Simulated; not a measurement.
## I(V) of Hf(0001) / 4.25 Å vacuum / Hf(0001)

How far does the current of Hf(0001) / 4.25 Å vacuum / Hf(0001) stay linear?

Main program and level: unnamed code; plane-wave DFT, PBE, PAW files; density and current solved under bias between two reservoirs (Landauer), atoms on ideal sites; PAW set soft_1, in the first sound run; inputs show where later runs differ.

## Step 1: The starting structure

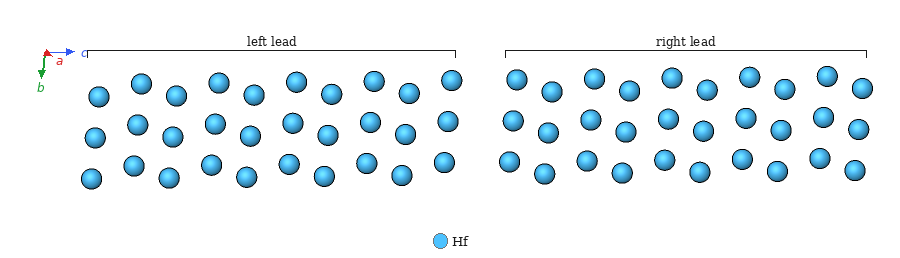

The cell as given, from the side, with the c axis across the page (hafnium blue). 1×3×1 cells are drawn.

The cell holds 20 atoms: 20 Hf. Cell: a = 3.197 Å, b = 3.197 Å, c = 63.770 Å, α = 90.0°, β = 90.0°, γ = 120.0°. It derives from Hf. Regions: left lead, 10 atoms (10 Hf); right lead, 10 atoms (10 Hf). Vacuum lies along c.

## Step 2: Under bias

The density is solved on a 7×7 mesh with one point along the slab's normal, since vacuum closes the cell; the transmission takes a finer 16×16 mesh, because tunnelling weighs small parts of the zone. The current is taken at 300 K, and the energy step of 0.036 eV resolves that Fermi function; the density is filled with the wider smearing of 0.1 eV, which the coarser mesh needs. The outer part of each lead acts as a reservoir.

input.yaml

```yaml
crystal:
  lattice:
    - [3.1967, 0.0, 0.0]
    - [-1.59835, 2.7684234083, 0.0]
    - [0.0, 0.0, 63.7702]
  atoms:
    - { symbol: Hf, position: [0.3333333333, 0.6666666667, 0.1097691398] }
    - { symbol: Hf, position: [0.6666666667, 0.3333333333, 0.1494255938] }
    - { symbol: Hf, position: [0.3333333333, 0.6666666667, 0.1890820477] }
    - { symbol: Hf, position: [0.6666666667, 0.3333333333, 0.2287385017] }
    - { symbol: Hf, position: [0.3333333333, 0.6666666667, 0.2683949556] }
    - { symbol: Hf, position: [0.6666666667, 0.3333333333, 0.3080514096] }
    - { symbol: Hf, position: [0.3333333333, 0.6666666667, 0.3477078635] }
    - { symbol: Hf, position: [0.6666666667, 0.3333333333, 0.3873643175] }
    - { symbol: Hf, position: [0.3333333333, 0.6666666667, 0.4270207715] }
    - { symbol: Hf, position: [0.6666666667, 0.3333333333, 0.4666772254] }
    - { symbol: Hf, position: [0.6666666667, 0.3333333333, 0.5333227746] }
    - { symbol: Hf, position: [0.3333333333, 0.6666666667, 0.5729792285] }
    - { symbol: Hf, position: [0.6666666667, 0.3333333333, 0.6126356825] }
    - { symbol: Hf, position: [0.3333333333, 0.6666666667, 0.6522921365] }
    - { symbol: Hf, position: [0.6666666667, 0.3333333333, 0.6919485904] }
    - { symbol: Hf, position: [0.3333333333, 0.6666666667, 0.7316050444] }
    - { symbol: Hf, position: [0.6666666667, 0.3333333333, 0.7712614983] }
    - { symbol: Hf, position: [0.3333333333, 0.6666666667, 0.8109179523] }
    - { symbol: Hf, position: [0.6666666667, 0.3333333333, 0.8505744062] }
    - { symbol: Hf, position: [0.3333333333, 0.6666666667, 0.8902308602] }
kpoints:
  mp_grid: { grid: [7, 7, 1] }
hamiltonian:
  xc: pbe
  pseudopotentials: { kind: paw, paw: { folder: soft_1 } }
scf:
  occupations: { method: fermi_dirac, width: 0.1 }
  max_iter: 80
output:
  current_voltage:
    leads: [[4, 6], [14, 16]]
    bias: [0.3, 0.6, 1.0, 1.5, 2.0]
    kmesh: [16, 16]
    de: 0.036
    electrode_ends: [9, 10]
  write_potential: true
  write_density: true
  volumetric_format: npy
  elf: true
```

Started as:

```console
$ dft run input.yaml --threads 4 --pin off --max-ram 15360MiB --backend cpu --events-out ev --progress --plain --runs-dir out
```

Numbers of over 12 decimals in the logs are rounded to 6 here.

Log:

```text
Engine: dft, aarch64-unknown-linux-gnu
Pseudopotentials: kind: paw
Pseudopotential: Hf, paw, valence charge 26, recommended cutoff 420 eV (normal), soft_1/Hf.paw
Functional definition: PBE
  parameter kappa = 0.804
  parameter beta = 0.066725
  exchange = pbe_x(kappa = kappa, mu = beta*pi^2/3)
  correlation = pbe_c(beta = beta)
Crystal: 20 atoms, lattice volume = 564.355 Å³
Basis set: ecut = 420 eV, 11169 PW (Γ)
Bands: 312, of which v1, the nominal top of the filled ones, is band 260 counted from 1 (259 counted from 0)
Symmetry: 12 space group operations
Space group: P-6m2 (ITA 187), of the structure as read, at distance tolerance 8.3e-5 Å
k-points: 8 of 49 (time reversal used)
Non-local potential: Hf, projectors of the file, l = 0: 3, l = 1: 2, l = 2: 2, l = 3: 3
PAW form: soft (Blöchl's): semilocal exchange-correlation on the pseudo side does not see the compensation charge
PAW one-centre angular grid: Hf, 590 points (default); XC on 64 Gauss nodes
Initial density: superposition of atomic densities (neutral atoms: chi_scale 0, normalization atom)
Initial wavefunctions: pseudopotential atomic-orbital guess
Functional: x = pbe(κ = 0.804, μ = 0.219515), c = pbe(β = 0.066725)
SCF iter   1: F=—  HF=-314446.827831 eV  |F-HF|=—  |Δ(HF+E_count)|=         —  Δρ=3.81e-2  dr2=2.24e2  ethr=3.10e-3  ⟨swp⟩=6.6  Hψ=7876  notcnv=0  defer=45
preconditioner: auto → LDOS  [metal: Δε(μ)=0.006 eV  Ē_g=16.533 eV  σ=0.100 eV  W_gap=0.01  n_scr=228 (ndim 8)  ℏωp=34.2 eV  f_vac=0.183  D(μ)=26.40/eV (n_scr^D=280)  β→1.0]
SCF iter   2: F=—  HF=-314443.642194 eV  |F-HF|=—  |Δ(HF+E_count)|=    3.19e0  Δρ=2.71e-2  dr2=2.69e2  ethr=3.10e-3  ⟨swp⟩=4.0  Hψ=5458  notcnv=0  defer=77
SCF iter   3: F=—  HF=-314441.252448 eV  |F-HF|=—  |Δ(HF+E_count)|=    2.39e0  Δρ=8.76e-3  dr2=1.26e1  ethr=3.10e-3  ⟨swp⟩=3.8  Hψ=6036  notcnv=0  defer=73
SCF iter   4: F=—  HF=-314441.002177 eV  |F-HF|=—  |Δ(HF+E_count)|=   2.50e-1  Δρ=2.50e-3  dr2=9.38e-1  ethr=2.43e-3  ⟨swp⟩=2.5  Hψ=3184  notcnv=0  defer=72
SCF iter   5: F=—  HF=-314440.997255 eV  |F-HF|=—  |Δ(HF+E_count)|=   4.92e-3  Δρ=1.20e-3  dr2=1.54e-2  ethr=1.80e-4  ⟨swp⟩=2.4  Hψ=3507  notcnv=0  defer=72
SCF iter   6: F=—  HF=-314440.993938 eV  |F-HF|=—  |Δ(HF+E_count)|=   3.32e-3  Δρ=3.96e-4  dr2=2.55e-2  ethr=2.95e-6  ⟨swp⟩=2.9  Hψ=4820  notcnv=0  defer=72
SCF iter   7: F=—  HF=-314440.993968 eV  |F-HF|=—  |Δ(HF+E_count)|=   3.02e-5  Δρ=1.97e-4  dr2=1.21e-3  ethr=2.95e-6  ⟨swp⟩=2.1  Hψ=2733  notcnv=0  defer=72
SCF iter   8: F=—  HF=-314440.993925 eV  |F-HF|=—  |Δ(HF+E_count)|=   4.31e-5  Δρ=6.97e-5  dr2=5.79e-4  ethr=2.32e-7  ⟨swp⟩=2.4  Hψ=4228  notcnv=0  defer=72
SCF iter   9: F=—  HF=-314440.993928 eV  |F-HF|=—  |Δ(HF+E_count)|=   3.73e-6  Δρ=3.59e-5  dr2=8.92e-5  ethr=1.11e-7  ⟨swp⟩=1.5  Hψ=2702  notcnv=0  defer=72
SCF iter  10: F=—  HF=-314440.993950 eV  |F-HF|=—  |Δ(HF+E_count)|=   2.21e-5  Δρ=1.68e-5  dr2=9.42e-6  ethr=1.71e-8  ⟨swp⟩=2.4  Hψ=4398  notcnv=0  defer=72
SCF iter  11: F=—  HF=-314440.993951 eV  |F-HF|=—  |Δ(HF+E_count)|=   3.92e-7  Δρ=7.03e-6  dr2=9.70e-7  ethr=1.81e-9  ⟨swp⟩=2.9  Hψ=4677  notcnv=0  defer=72
SCF iter  12: F=—  HF=-314440.993951 eV  |F-HF|=—  |Δ(HF+E_count)|=   5.77e-8  Δρ=3.72e-6  dr2=3.10e-7  ethr=1.86e-10  ⟨swp⟩=2.6  Hψ=4578  notcnv=0  defer=72
SCF iter  13: F=-314440.993951 eV  HF=-314440.993951 eV  |F-HF|=3.09e-8  |Δ(HF+E_count)|=   7.78e-8  Δρ=1.61e-6  dr2=4.27e-8  ethr=1.92e-11  ⟨swp⟩=18.8  Hψ=13215  notcnv=0
SCF 1 converged in 13 iterations: F = -314440.993951 eV  dr2 = 4.27e-8
  greatest PAW one-centre occupation: 0.999 electrons in one spin orbital (limit 2), on the Hf atom at site 19 (counted from 0), in its partial waves of l = 0
bias +0 V, iteration  1: dr2 1.81e-1 eV, mean Fermi level 13.5603 eV
bias +0 V, iteration  2: dr2 5.67e-3 eV, mean Fermi level 13.5601 eV
bias +0 V, iteration  3: dr2 1.24e-3 eV, mean Fermi level 13.5602 eV
bias +0 V, iteration  4: dr2 8.09e-5 eV, mean Fermi level 13.5612 eV
bias +0 V, iteration  5: dr2 8.64e-6 eV, mean Fermi level 13.5612 eV
bias +0 V, iteration  6: dr2 1.34e-6 eV, mean Fermi level 13.5613 eV
bias +0 V, iteration  7: dr2 2.43e-7 eV, mean Fermi level 13.5614 eV
bias +0 V, iteration  8: dr2 3.46e-8 eV, mean Fermi level 13.5615 eV
bias +0.3 V, iteration  1: dr2 1.16e2 eV, mean Fermi level 13.5484 eV
bias +0.3 V, iteration  2: dr2 9.99e0 eV, mean Fermi level 13.5602 eV
bias +0.3 V, iteration  3: dr2 6.23e-1 eV, mean Fermi level 13.5631 eV
bias +0.3 V, iteration  4: dr2 4.98e-3 eV, mean Fermi level 13.5628 eV
bias +0.3 V, iteration  5: dr2 1.33e-4 eV, mean Fermi level 13.5628 eV
bias +0.3 V, iteration  6: dr2 2.97e-5 eV, mean Fermi level 13.5627 eV
bias +0.3 V, iteration  7: dr2 2.01e-6 eV, mean Fermi level 13.5628 eV
bias +0.3 V, iteration  8: dr2 7.77e-7 eV, mean Fermi level 13.5628 eV
bias +0.3 V, iteration  9: dr2 1.23e-7 eV, mean Fermi level 13.5628 eV
bias +0.3 V, iteration 10: dr2 1.06e-8 eV, mean Fermi level 13.5628 eV
bias +0.6 V, iteration  1: dr2 1.50e-1 eV, mean Fermi level 13.5650 eV
bias +0.6 V, iteration  2: dr2 2.65e-2 eV, mean Fermi level 13.5664 eV
bias +0.6 V, iteration  3: dr2 2.05e-3 eV, mean Fermi level 13.5663 eV
bias +0.6 V, iteration  4: dr2 4.41e-5 eV, mean Fermi level 13.5664 eV
bias +0.6 V, iteration  5: dr2 5.09e-5 eV, mean Fermi level 13.5664 eV
bias +0.6 V, iteration  6: dr2 4.04e-6 eV, mean Fermi level 13.5664 eV
bias +0.6 V, iteration  7: dr2 1.44e-6 eV, mean Fermi level 13.5664 eV
bias +0.6 V, iteration  8: dr2 6.83e-7 eV, mean Fermi level 13.5664 eV
bias +0.6 V, iteration  9: dr2 8.14e-8 eV, mean Fermi level 13.5664 eV
bias +1 V, iteration  1: dr2 6.76e-1 eV, mean Fermi level 13.5632 eV
bias +1 V, iteration  2: dr2 4.38e-2 eV, mean Fermi level 13.5652 eV
bias +1 V, iteration  3: dr2 3.39e-2 eV, mean Fermi level 13.5648 eV
bias +1 V, iteration  4: dr2 1.41e-3 eV, mean Fermi level 13.5650 eV
bias +1 V, iteration  5: dr2 3.45e-4 eV, mean Fermi level 13.5648 eV
bias +1 V, iteration  6: dr2 2.50e-5 eV, mean Fermi level 13.5649 eV
bias +1 V, iteration  7: dr2 1.88e-5 eV, mean Fermi level 13.5648 eV
bias +1 V, iteration  8: dr2 2.29e-6 eV, mean Fermi level 13.5648 eV
bias +1 V, iteration  9: dr2 5.20e-7 eV, mean Fermi level 13.5648 eV
bias +1 V, iteration 10: dr2 6.48e-8 eV, mean Fermi level 13.5648 eV
bias +1.5 V, iteration  1: dr2 9.99e0 eV, mean Fermi level 13.5423 eV
bias +1.5 V, iteration  2: dr2 1.18e0 eV, mean Fermi level 13.5458 eV
bias +1.5 V, iteration  3: dr2 2.22e-1 eV, mean Fermi level 13.5458 eV
[...]
bias +2 V, iteration  6: dr2 8.34e-2 eV, mean Fermi level 13.5443 eV
bias +2 V, iteration  7: dr2 2.92e-2 eV, mean Fermi level 13.5453 eV
bias +2 V, iteration  8: dr2 6.94e-3 eV, mean Fermi level 13.5474 eV
bias +2 V, iteration  9: dr2 3.59e-3 eV, mean Fermi level 13.5478 eV
bias +2 V, iteration 10: dr2 1.36e-3 eV, mean Fermi level 13.5482 eV
bias +2 V, iteration 11: dr2 1.60e-4 eV, mean Fermi level 13.5482 eV
bias +2 V, iteration 12: dr2 8.26e-4 eV, mean Fermi level 13.5484 eV
bias +2 V, iteration 13: dr2 7.75e-5 eV, mean Fermi level 13.5483 eV
bias +2 V, iteration 14: dr2 8.34e-6 eV, mean Fermi level 13.5483 eV
bias +2 V, iteration 15: dr2 3.51e-6 eV, mean Fermi level 13.5483 eV
bias +2 V, iteration 16: dr2 1.35e-7 eV, mean Fermi level 13.5483 eV
bias +2 V, iteration 17: dr2 9.47e-9 eV, mean Fermi level 13.5483 eV
transmission: 102 of 1020 steps passed
transmission: 204 of 1020 steps passed
[...]
transmission: 1020 of 1020 steps passed
WARN: The output density's exchange-correlation potential varies sharply where the density is thin. Do not read a vacuum level from v_tot or v_xc, or from such a field of the output density. On a cell that repeats whose density bears no net charge and no dipole along the vacuum's axis use v_es (v_loc + v_h of the components); under efield.dipole_correction with no amplitude use v_es + v_field, which holds any externa [...]
SCF converged after 13 iterations
Free energy (F): -314440.993951 eV
Harris-Foulkes:  -314440.993951 eV  (|F-HF|=3.09e-8)
Internal energy: -314440.289313 eV  (E = F + TS)
E sigma→0 (E₀):  -314440.641632 eV
Entropy (-TS):   -0.704638 eV (-35.232 meV/atom)
Fermi energy:    13.567133 eV
--- Per-component energies (eV) ---
  E_band       = -2587.744930
  E_kinetic    = 8167.590387
  E_local      = -965492.537663  (includes V_loc(G=0)·N_el)
  E_nonlocal   = 1155.551297
  E_hartree    = 479911.261084
  E_xc         = -5326.140414
  E_vxc        = -5088.512879  (∫ρ·V_xc dr)
  E_paw        = -153924.763465  (= ΣΔE_a)
  E_vpaw       = -1152.425118  (= ΣTr[D̂ρ^β])
  E_aug_tail   = 0.001627  (compensation charges beyond the density's cutoff)
  E_ewald      = 321068.747833
  E_smearing   = -0.704638  (= −TS)
  E_closure    = 0.000000  (closes the sum)
  Σ components = -314440.993951   (vs F -314440.993951, Δ=0.00e0)
--- Band table (eV; the first three rows and the last of 8) ---
  k-point 0: bands = [... 256 lower, 14.5023, 14.5417, 14.5417, 14.5423, 14.5423, 14.5511, 14.5511, 14.5513, ... 48 higher]
  k-point 1: bands = [... 256 lower, 13.8233, 13.8929, 13.9335, 14.0029, 14.0075, 14.1178, 14.1225, 14.2646, ... 48 higher]
  k-point 2: bands = [... 256 lower, 13.0484, 13.0655, 13.2324, 13.4690, 13.4693, 13.7277, 13.9075, 13.9678, ... 48 higher]
  k-point 7: bands = [... 256 lower, 12.7400, 12.7824, 13.1792, 13.2211, 13.2270, 13.3038, 13.3375, 13.4261, ... 48 higher]
--- Current–voltage curve ---
  leads      : [4, 6] from 7.00 to 29.76 and [14, 16] from 34.01 to 56.77 Å, reservoirs outside 21.48 and 42.29
  electrodes : end at 29.76 and 34.01 Å
  density    : 385 bands, filled at a thermal energy of 1.000e-1 eV; current at 300 K
  bias (V)   current (A)   every other point   every other energy   edges, levels   drop (V)   electrons moved   misfit (meV)   iterations
        +0      0.0000e0            0.0000e0             0.0000e0        0.0000e0     +0.000            0.00e0           40.0   8
      +0.3     2.5616e-6           1.6901e-6            2.5647e-6       1.5000e-8     +0.240          -1.68e-3           75.7   10
      +0.6     2.5586e-6           1.3535e-6            2.5494e-6       6.5189e-8     +0.488          -2.69e-3          100.8   9
        +1     5.7737e-6           3.9115e-6            5.7380e-6       2.7765e-8     +0.795          -3.97e-3          143.9   10
      +1.5     1.3435e-5           1.1316e-5            1.3442e-5       4.3423e-8     +1.162          -3.46e-3          235.5   12
        +2     1.9826e-5           1.9152e-5            1.9771e-5       4.3708e-7     +1.567           3.42e-3          259.4   17
  At 0 V the conductance is 1.2440e-5 S, 1.4056e14 S/m².
  At 2 V, more electrons lie in bound states, which couple to no lead and are filled by their side, than have moved since 0 V: before a thin film that holds them the field can be low. See output.current_voltage.electrode_ends.
```

Run time: 43 min. Hardware: 4 threads of Arm Neoverse V1, shared host; peak memory 5.2 GiB; 2.7 h of CPU time.

In the SCF lines HF is the Harris–Foulkes energy and dr2 the Hartree energy of the density residual, in eV; the loop may stop once dr2 is under the threshold and the program's other checks hold. Hψ counts applications of the Hamiltonian.

Numbers from this step:

```
free energy                 : -314440.9940 eV
energy at zero smearing     : -314440.6416 eV
Fermi energy                : 13.57 eV
conductance at 0 V          : 1.41e14 S/m²
conductance at 0 V per cell : 0.1606 G₀
current at 0.3 V            : 2.56e-6 A
voltage drop at 0.3 V       : 0.2396 V
current at 0.6 V            : 2.56e-6 A
voltage drop at 0.6 V       : 0.4875 V
current at 1 V              : 5.77e-6 A
voltage drop at 1 V         : 0.7951 V
current at 1.5 V            : 1.34e-5 A
voltage drop at 1.5 V       : 1.162 V
current at 2 V              : 1.98e-5 A
voltage drop at 2 V         : 1.567 V
cell area                   : 8.850 Å²
```

Cell area 8.850 Å². The current through one cell, I by bias:

```
bias (V)  current through one cell, I (μA)
   0.000                                 0
   0.300                              2.56
   0.600                              2.56
   1.000                              5.77
   1.500                              13.4
   2.000                              19.8
```

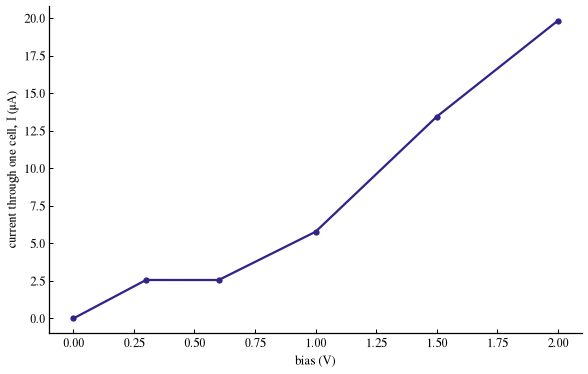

Current through one cell, I against bias.

Curves for up to five of the biases; the window between the two Fermi levels is ±V/2. The transmission per spin, zone mean by energy, zero at the mean Fermi level; read off at these points:

```
energy (eV)    0 V   0.3 V   0.6 V    1.5 V      2 V
      -1.20      -       -       -        -  0.00483
      -1.00      -       -       -  0.00807  0.00694
      -0.80      -       -       -   0.0546   0.0319
      -0.60      -       -       -   0.0866    0.103
      -0.40      -  0.0419  0.0364    0.116    0.204
      -0.20  0.159  0.0823  0.0277    0.211    0.316
      -0.11  0.160  0.0855  0.0108    0.278    0.286
      -0.07  0.180   0.115  0.0630    0.230    0.291
       0.00  0.162  0.0969  0.0481    0.223    0.234
       0.20  0.188   0.120  0.0949    0.101    0.198
       0.40      -   0.215  0.0941   0.0722   0.0425
       0.60      -       -       -   0.0451   0.0731
       0.80      -       -       -   0.0591   0.0431
       1.00      -       -       -   0.0833   0.0236
       1.20      -       -       -        -   0.0630
```

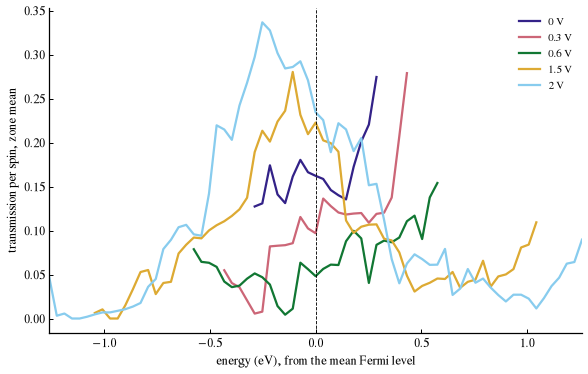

Transmission per spin, zone mean against energy.

The open channels of the leads at 0 V, zone mean by energy, zero at the Fermi level:

```
energy (eV)  channels left  channels right
     -0.288          0.539           0.539
     -0.252          0.492           0.492
     -0.216          0.633           0.633
     -0.180          0.492           0.492
     -0.144          0.562           0.562
     -0.108          0.656           0.656
     -0.072          0.656           0.656
     -0.036          0.656           0.656
      0.000          0.711           0.711
      0.036          0.711           0.711
      0.072          0.711           0.711
      0.108          0.734           0.734
      0.144          0.734           0.734
      0.180          0.824           0.824
      0.216          0.828           0.828
      0.252          0.898           0.898
      0.288           1.04            1.04
```

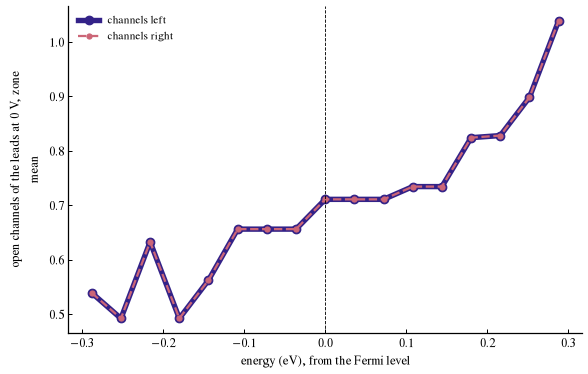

Open channels of the leads at 0 V, zone mean, plotted against energy.

The Hartree potential energy less that at 0 V, planar mean (0.3 V) oscillates, so the rows of the table below give means over windows of 5 Å about each position, cut where the curve ends. Its maxima inside the range that stand out by 2 % of the span (Å: eV): 5.5: 0.156, 33.1: -0.0144, 36.5: -0.0689. Its minima: 31.5: -0.0630, 35.8: -0.0782, 58.3: -0.155.

Hartree potential energy less that at 0 V, planar mean against z; means over each step:

```
z (Å)  0.3 V (eV)  0.6 V (eV)  1 V (eV)  1.5 V (eV)  2 V (eV)
    0      0.0404      0.0821     0.137       0.190     0.266
    5       0.136       0.275     0.455       0.663     0.893
   10       0.151       0.305     0.503       0.734     0.986
   15       0.147       0.298     0.490       0.713     0.959
   20       0.133       0.273     0.441       0.627     0.855
   25       0.107       0.225     0.372       0.550     0.741
   30      0.0125      0.0105    0.0417       0.169     0.233
   35     -0.0554      -0.128    -0.198      -0.240    -0.438
   40      -0.108      -0.220    -0.364      -0.537    -0.708
   45      -0.129      -0.257    -0.429      -0.648    -0.857
   50      -0.146      -0.290    -0.487      -0.747    -0.985
   55      -0.149      -0.295    -0.497      -0.765     -1.01
   60      -0.115      -0.227    -0.379      -0.582    -0.764
```

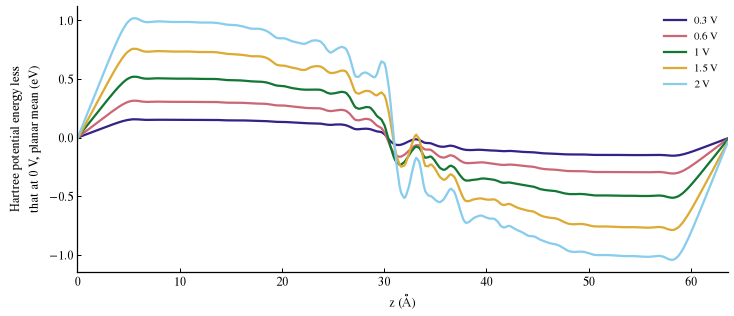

Hartree potential energy less that at 0 V, planar mean, plotted against z.

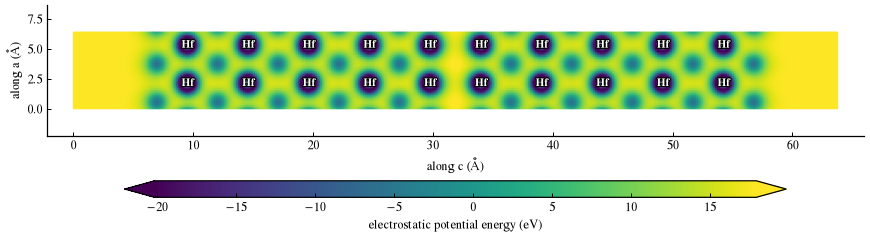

Electrostatic potential energy in the ca plane at fractional y = 0.333, with atoms of Hf within 0.2 Å of it. With pseudopotentials it is smooth inside the atoms' cores, unlike the true potential.

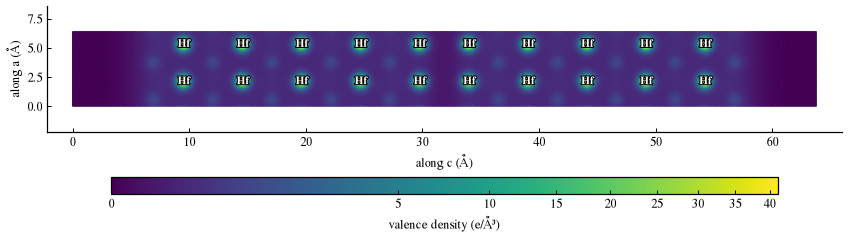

Valence density in the ca plane at fractional y = 0.333, with atoms of Hf within 0.2 Å of it. It is the smooth field of the valence electrons, not physical close to the nuclei. The colour scale is stretched toward low values.

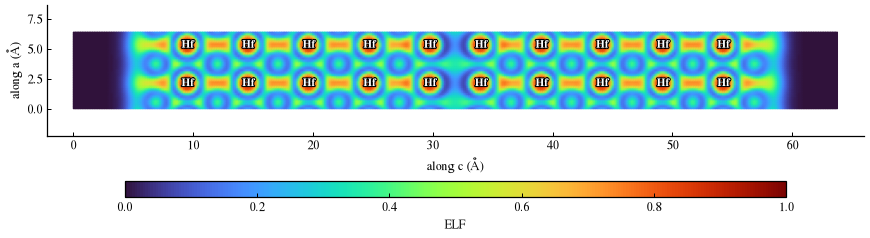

ELF in the ca plane at fractional y = 0.333, with atoms of Hf within 0.2 Å of it. It is the smooth field of the valence electrons, not physical close to the nuclei.

The biased cycles converged, and the potential of a lead differs from one period to the next by at most 259 meV, more than the few hundredths of an eV wanted.

By hand: at 2 V the transmission averages 0.130 per spin between −V/2 and V/2, so I ≈ G0 T V = 7.748×10⁻⁵ S × 0.130 × 2 V = 2.0e-5 A, against 2.0e-5 A from the program's sum.

## Step 3: Differences of the sweep

This step: plane-wave DFT, PBE, PAW files; density and current solved under bias between two reservoirs (Landauer), differences of the sweep; PAW set soft_1.

dI/dV by differences against bias:

```
bias (V)  dI/dV by differences (G0 a cell)
   0.150                             0.110
   0.450                           -1.3e-4
   0.800                             0.104
   1.250                             0.198
   1.750                             0.165
```

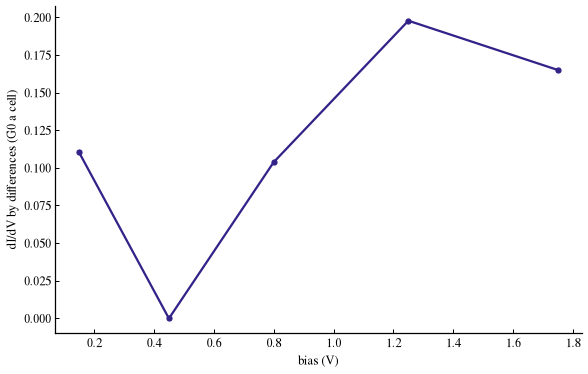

dI/dV by differences, plotted against bias.

(Continued in part 2 of 2.)

[Logs are printed without paths, hosts, clocks, repeated set-up lines and the standing remarks that a program may print on its own settings, such as how far it seeks lower states.]

[Hosts, paths, dates, database ids (printed as entryN), source tags and the programs' standing remarks are cut or masked in the printed files.]
